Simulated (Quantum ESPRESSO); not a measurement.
# BiTeI: electron bands

A single layer of BiTeI with a hexagonal cell, 3.8 Å from its lowest to its highest nuclei, a = 4.427 Å in the plane. The plot shows bands calculated in Quantum ESPRESSO with the PBE functional (a plane-wave cutoff of 1197 eV). Dots are the computed points. Zero is the top of the valence band.

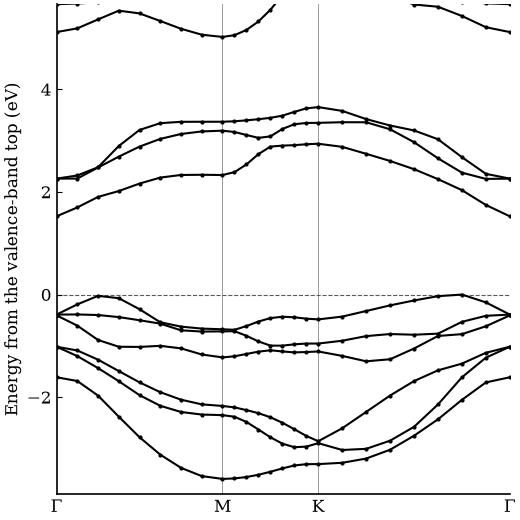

**Where on the path is the highest filled state?** Between Γ and K (about 25 % of the way from Γ).

**Where is the bottom of the conduction band?** At Γ.

**Is the gap on this path direct, and how large is it?** Indirect, 1.52 eV; the smallest vertical gap is 1.89 eV.

PBE as a rule gives too small a gap, so the measured one is probably larger. Spin–orbit coupling is left out.

Measured cost of this study's runs, whether or not they are used above (Quantum ESPRESSO's pw.x, PBE, BiTeI, 3 atoms, cutoff 88 Ry), all on 8 MPI ranks of Arm Neoverse V2, shared host:

| run | k-mesh | wall time |
| --- | --- | --- |
| SCF | 9×9×1 | 62 s |
| bands at fixed density | – | 27 s |

Each time is that of one step. Some steps read the files of earlier runs, which need not all be listed here.

[This study's Quantum ESPRESSO runs used version 7.5.]
